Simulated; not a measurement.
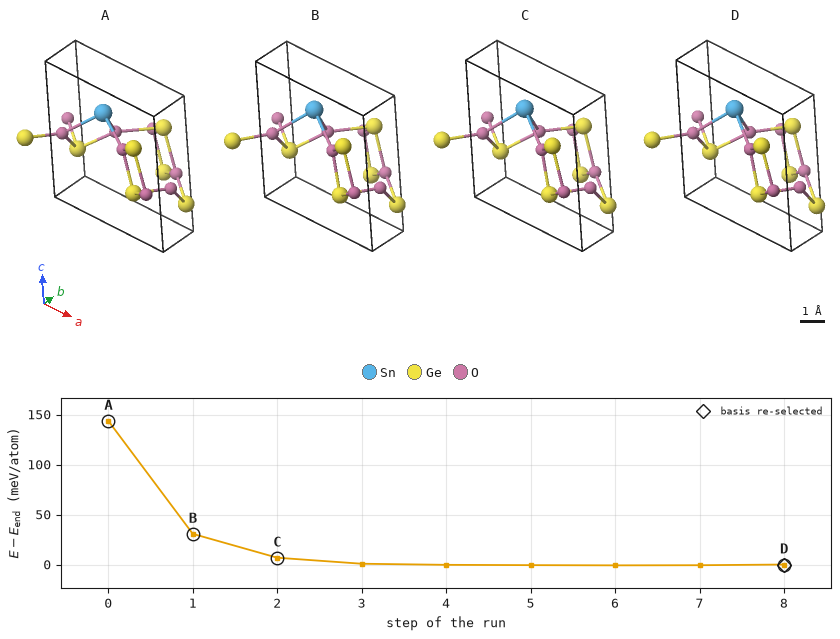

Frames of a relaxation of a crystal of SnGe$_{3}$O$_{4}$ (a generated structure, set up in P1) (coarse preliminary run), marked on the history of the run. The picture is a ball-and-stick view of the cell of the calculation, seen slightly off an axis.

Computed with DFT PBE, scalar-relativistic, plane waves, PAW. (plane-wave cutoff 420 eV; k-point mesh 4 × 4 × 4; occupations gaussian; smearing width 0.1 eV; no spin polarisation; cell and atoms relaxed; force threshold 0.025 eV/Å; at most 60 steps)

Question: Describe the path.

Answer: A Ge atom moves most relative to the cell: 0.20 Å roughly along [−3 0 −2]. By element the largest moves are Ge 0.20 Å, O 0.18 Å, Sn 0.17 Å. The volume changes by −2.1 %, with a 5.185 → 5.082 Å (−2.0 %), b 5.745 → 5.680 Å (−1.1 %), c 6.300 → 6.353 Å (+0.8 %), α 106.7° → 107.0°, γ 92.4° → 91.2°. Near-neighbour distances that change, for instance: Ge–O 1.732 → 1.938 Å, Ge–O 2.099 → 1.919 Å, O–Sn 1.987 → 2.160 Å, Ge–O 1.804 → 1.914 Å. Bond angles that change, for instance: O–Sn–O 104.3° → 95.0°, O–Sn–O 98.5° → 90.1°, Sn–O–Ge 130.6° → 122.4°. The space group stays P1 (No. 1). The energy falls by 144 meV per atom in 7 accepted moves (8 points after the start). Largest force component: 3.4 eV/Å at the start, 0.014 eV/Å at the end. The pressure goes from 7.17 to −0.10 GPa. At 1 point the geometry stayed and the basis and grid were re-selected for the new cell (energy shift of 0.7 meV per atom at most each time). Cost: 79 s on 4 threads of Arm Neoverse V1 (shared host), peak memory 0.61 GiB. Energy changes below include the shifts from bases selected anew. From step 0 to 1: a Ge atom moves most (0.20 Å), volume −3.0 %, energy −113 meV per atom. From step 1 to 2: a Ge atom moves most (0.06 Å), volume +0.8 %, energy −23.9 meV per atom. From step 2 to 8: an O atom moves most (0.06 Å), volume +0.2 %, energy −6.8 meV per atom.

```csv
step,"E − E(0), meV/atom","largest force component, eV/Å","pressure, GPa","volume, Å³/atom",note
0,0.00,3.3862,7.17,20.432,
1,-112.95,1.3325,1.36,19.813,
2,-136.82,0.6175,0.07,19.962,
3,-142.84,0.2079,0.08,20.051,
4,-143.94,0.1050,0.02,20.014,
5,-144.24,0.0354,0.04,19.991,
6,-144.45,0.0287,0.09,19.916,
7,-144.31,0.0143,-0.05,20.000,
8,-143.64,0.0142,-0.10,20.000,"same geometry, new basis"
```

Limits of the set-up: without a dispersion correction the spacing of layers or molecules that only dispersion holds together is unreliable.
